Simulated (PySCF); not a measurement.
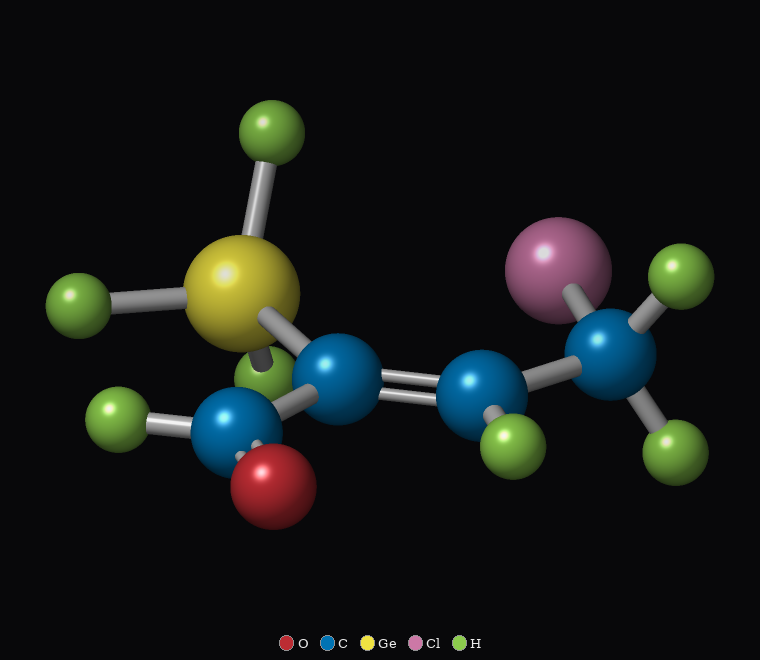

The computed structure is the end point of a GFN2-xTB optimisation. No frequency run is at hand to confirm it as a minimum. Method: PBE0/def2-SVPD, gas phase (PySCF 2.14.0). Excitations: vertical, linear response.

What does the calculation give?

The species is C4H7ClGeO (`O=C/[C]([GeH3])=C/CCl`).
- dipole moment: 2.31 D
- HOMO energy (Kohn–Sham orbital): −7.62 eV
- LUMO energy (Kohn–Sham orbital): −2.28 eV
- HOMO–LUMO gap: 5.34 eV
- mean static polarisability: 94.4 bohr³
- lowest vertical singlet excitation: 3.42 eV
- its oscillator strength: 0.000
- brightest of the 8 lowest singlets: 5.21 eV
- its oscillator strength: 0.14

The geometry is semi-empirical. Around Ge such bond lengths and angles can be off by a tenth of an ångström or more and by several degrees, and values that hang on the shape move with them.

Time and hardware: the TDDFT PBE0/def2-SVPD run behind this (14 atoms in its input) needed 41 s on one thread of Arm Neoverse V2, with a peak memory of 0.87 GiB. The host was shared with other jobs.
